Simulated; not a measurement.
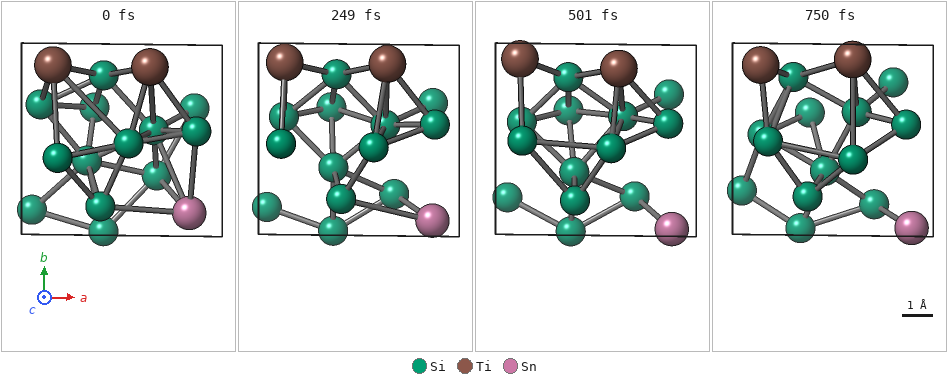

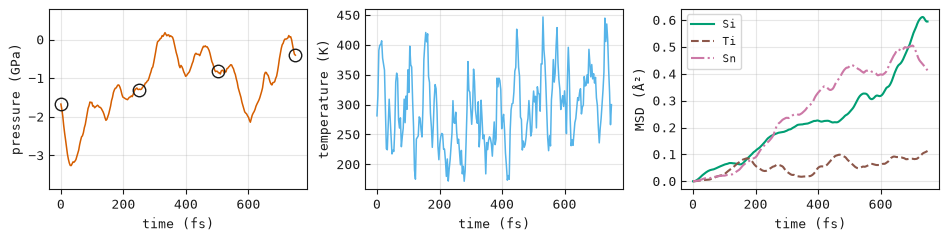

Molecular dynamics of an amorphous cell of composition Ti2Si13Sn (16 atoms in the cell), 750 fs long. It starts from the last geometry of an earlier run, with fresh velocities. Frames and the history of the run. A ball-and-stick model of the simulation cell, seen along the c axis. Bonds to atoms that aren't drawn are left out.

Computed with an electronic-structure code, DFT PBE, scalar-relativistic, plane waves, PAW. Run with plane-wave cutoff 420 eV; k-point mesh 1 × 1 × 1; Fermi-Dirac smearing 0.05 eV; volume 1.05 times that of the reference cell; set temperature 300 K; time step 3 fs.

Describe the run.

Over the second half the temperature averages 309 K (spread ±57 K). The potential energy still changes at the end, so equilibrium isn't shown. The potential energy in the second half lies on average 76.1 meV per atom below the first frame. The first frame is far from relaxed (forces up to 2.1 eV/Å), so much of the motion is the structure settling. The mean pressure there is −0.8 GPa. In the second half of the run the atoms are, in the root-mean-square, this far from where they began (common drift taken out): Sn 0.64 Å, Si 0.59 Å, Ti 0.27 Å. Against the typical shortest distance between atoms in the first frame, about 2.4 Å these are large excursions, but over 750 fs one can't yet tell strong vibration from the start of diffusion. Bond changes: 3 Si–Si bonds break between 294 fs and 525 fs; 3 Si–Si bonds form between 618 fs and 699 fs.

Limits of the set-up: the periodic images lie only 6.5 Å apart, so the values are limited by the cell's size.

The run took 3.3 min on 2 threads of Arm Neoverse V2 (shared host), peak memory 0.44 GiB.
